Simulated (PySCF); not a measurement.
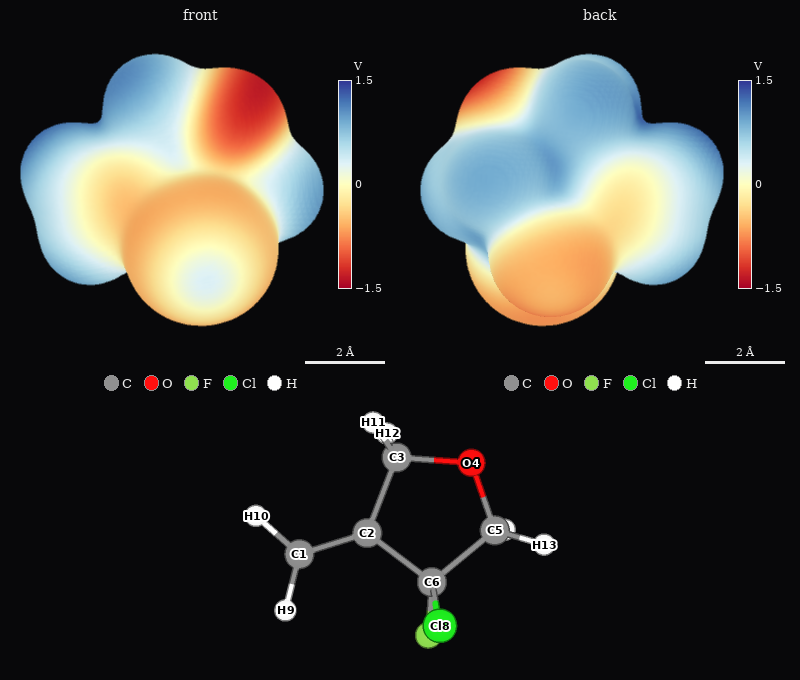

Figure 1: C$_{5}$H$_{6}$ClFO. The electrostatic potential painted on the density surface at 0.002 e/bohr³, seen from the front and from behind; red is negative and blue positive. The bare structure is drawn below in the same view.

Geometry: GFN2-xTB.

The calculation used PBE0/pcSseg-1, SCF density, gas phase, non-relativistic in PySCF.

Input file:

```
{"job": {"kind": "nmr", "xc": "PBE0", "basis": "pcSseg-1"}, "charge": 0, "multiplicity": 1}
C      1.984877    -0.179330    -0.324682
C      0.695023     0.049200    -0.163826
C     -0.031734     1.367251    -0.188088
O     -1.414665     1.064404    -0.200546
C     -1.591997    -0.164653     0.452964
C     -0.351964    -0.997241     0.109153
F     -0.010837    -1.840741     1.125501
Cl    -0.611399    -2.016797    -1.342381
H      2.386198    -1.175954    -0.270545
H      2.676338     0.622960    -0.511853
H      0.190535     1.962516    -1.075206
H      0.223848     1.953567     0.708262
H     -2.527474    -0.606052     0.111609
H     -1.617428    -0.039604     1.547472
```

Run with:

```sh
OMP_NUM_THREADS=1 python probes_run.py task.json out
```

> Which sites attract a positive test charge, and which a negative one?

A positive charge is drawn to the negative regions and a negative charge to the positive ones. The most negative region (about −1.3 V, or −30 kcal/mol for a unit charge) lies over O4, the most positive (about +1.2 V, or +28 kcal/mol for a unit charge) over C3 and H10. Cl8 shows a σ-hole: about +0.3 V, or +7 kcal/mol for a unit charge at the tip opposite its bond, against about −0.5 V, or −12 kcal/mol for a unit charge on its flanks. O4 is a likely acceptor of a hydrogen bond.

Run time: the PBE0/pcSseg-1 NMR shielding run behind this (14 atoms in its input) took 56 s on one thread of Arm Neoverse N1, with a peak memory of 0.78 GiB. The host was shared with other jobs, which can slow a run.
